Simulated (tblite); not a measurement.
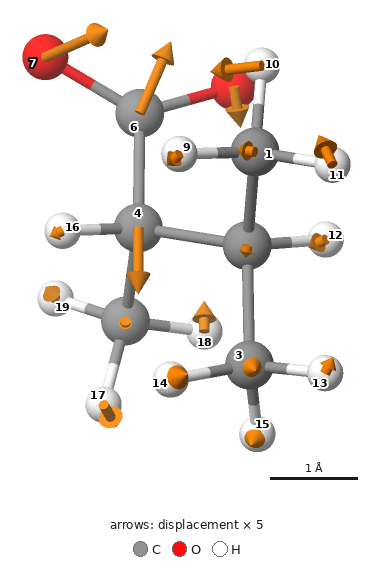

A relaxation of C$_{6}$H$_{11}$O$_{2}$ (multiplicity 2). The starting structure is drawn; orange arrows show the displacements, magnified 5 times. The two geometries are superimposed by the best rigid fit.

Style: ball-and-stick. Shown from a free direction.

Theory: tblite 0.8.0, GFN2-xTB geometry optimisation, gas phase. 

Q: Which element moves most?

A: Oxygen: up to 0.25 Å, against 0.19 Å for carbon.

Q: Describe the change and its energy.

A: An O atom moves most after the best rigid fit: 0.25 Å. Largest moves by element: O 0.25 Å, C 0.19 Å, H 0.14 Å. Near-neighbour distances that change, for instance: C–C 1.535 → 1.857 Å, C–O 1.273 → 1.184 Å, C–C 1.543 → 1.495 Å, C–H 1.101 → 1.088 Å. Bond angles that change, for instance: O–C–O 128.7° → 147.5°, C–C–C 112.9° → 118.5°, C–C–H 108.5° → 113.8°. Over 62 geometry steps the energy falls by 13.8 kcal/mol. The run took 0.57 s on 1 thread of Arm Neoverse N1, on a shared host.
